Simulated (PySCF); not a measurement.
**C5H15NSi2 (SMILES CC(C)N1[SiH2]CC[SiH2]1): density, localisation and related maps**

The calculation's input:

```
{"job": {"kind": "nmr", "xc": "PBE0", "basis": "pcSseg-1"}, "charge": 0, "multiplicity": 1}
C     -2.151876     0.183613     0.945582
C     -1.280783     0.001216    -0.293689
C     -1.699488     0.935878    -1.420675
N      0.140357     0.154123     0.024567
Si     1.158349    -1.221787     0.386793
C      2.835076    -0.360799     0.522947
C      2.570103     1.073200     1.022398
Si     0.974246     1.685150     0.211113
H     -3.214378     0.004358     0.718100
H     -2.055882     1.208406     1.338886
H     -1.847642    -0.512826     1.741531
H     -1.430281    -1.033040    -0.658395
H     -2.752798     0.775357    -1.696143
H     -1.596438     1.991866    -1.116358
H     -1.076421     0.777623    -2.313154
H      1.094265    -2.248630    -0.703594
H      0.767271    -1.921476     1.657797
H      3.280065    -0.340191    -0.486864
H      3.545336    -0.903809     1.167415
H      3.425448     1.744899     0.842005
H      2.399057     1.070240     2.112966
H      0.225351     2.656936     1.072320
H      1.230554     2.376572    -1.095404
```

Launched as:

```sh
OMP_NUM_THREADS=1 python probes_run.py task.json out
```

Geometry: PBE0-D3(BJ)/def2-SVP.

These are results of PBE0/pcSseg-1, SCF density, gas phase, non-relativistic (PySCF 2.14.0), not measurements.

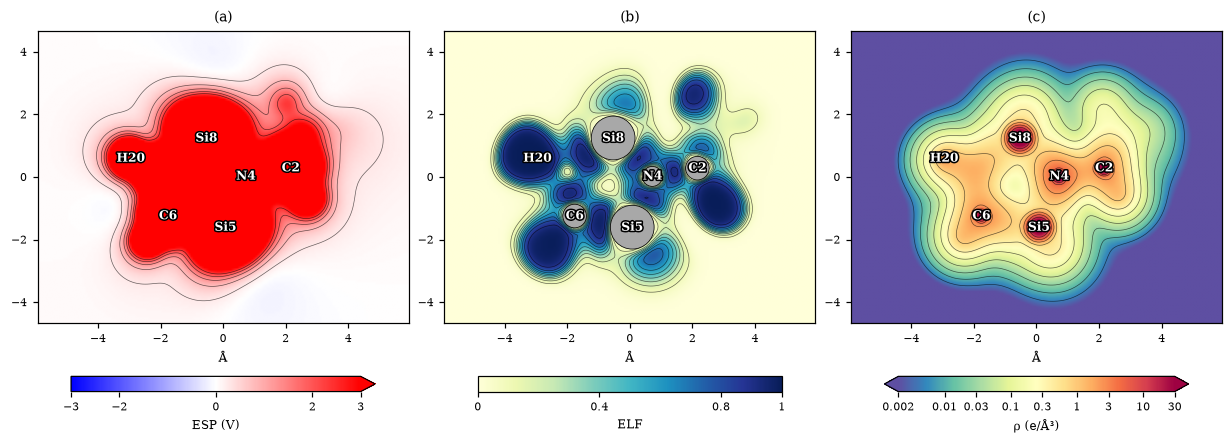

Figure 1. (a) electrostatic potential; (b) electron localisation function; (c) electron density on the plane of atoms C2, N4 and Si8. Grey discs cover the atomic cores in the ELF map.

**What does the map show?**

- The section cuts through C, N, Si and H sites.
- C–N (1.46 Å): ρ is about 1.8 e/Å³ halfway; the ELF peaks at about 0.90 between the atoms: a covalent bond.
- Si–N (1.75 Å): ρ at the midpoint is about 1 e/Å³; the ELF peaks at about 0.90 between the atoms (a shared but strongly polarised pair).
- C–Si (1.89 Å): the density is about 0.95 e/Å³ at the midpoint; the ELF peaks at about 0.95 between the atoms; a covalent bond.
- The potential has no marked negative region in this plane.

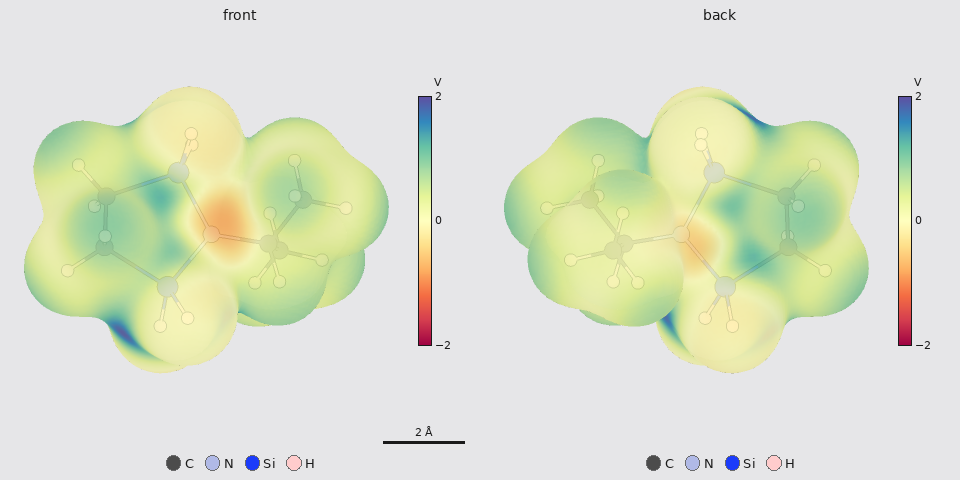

Figure 2. The electrostatic potential painted on the density surface at 0.004 e/bohr³, seen from the front and from behind; the colour scale runs from red (negative) to blue (positive).

**Which sites attract a positive test charge, and which a negative one?**

A positive charge is drawn to the negative regions and a negative charge to the positive ones. The most negative region (about −0.7 V) lies over N4, the most positive (about +1.7 V) over Si5 and Si8.

**What dipole moment does the calculation give?**

Its dipole moment is 0.05 D.

Timing: the PBE0/pcSseg-1 NMR shielding run behind this (23 atoms in its input) took 1.8 min (wall time) on one thread of Arm Neoverse N1, with a peak memory of 1.1 GiB. The host was shared with other jobs.
